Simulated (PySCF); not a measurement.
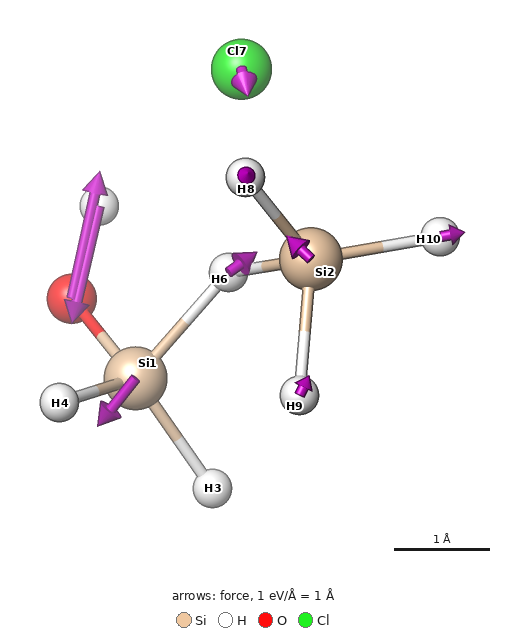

Starting geometry of Si2H7OCl (started from a transition state, displaced along its imaginary mode) with the computed forces as purple arrows. Style: ball-and-stick. Shown from a free direction.

All numbers below come from PySCF, RKS PBE0-D4/def2-TZVP, density fitting. 

### What follows when this structure is relaxed?

It isn't relaxed: the largest force vector, on the O atom, is 1.38 eV/Å. The final displacements have little in common with the starting forces (cosine between the two patterns 0.15). After 60 geometry steps the energy has fallen by 50.8 kcal/mol. An H atom moves most after the best rigid fit: 1.73 Å. Largest moves by element: H 1.73 Å, Cl 1.29 Å, Si 0.95 Å, O 0.45 Å. Some distances before and after: H–Si 1.551 → 3.340 Å, Si–Si 2.760 → 4.157 Å, Cl–Si 2.761 → 2.068 Å, H–O 1.020 → 0.961 Å. New bonds form, among them: Cl–Si (2.76 → 2.07 Å). Bonds break, among them: H–Si (1.55 → 3.34 Å). Among the angles between lasting bonds that change: O–Si–H 93.2° → 111.6°, H–Si–H 123.6° → 111.1°, H–Si–O 115.5° → 106.5°. Groups turn about O–Si by about 45°. The run took 23 min on 4 threads of Intel Xeon @ 2.50GHz (shared host).
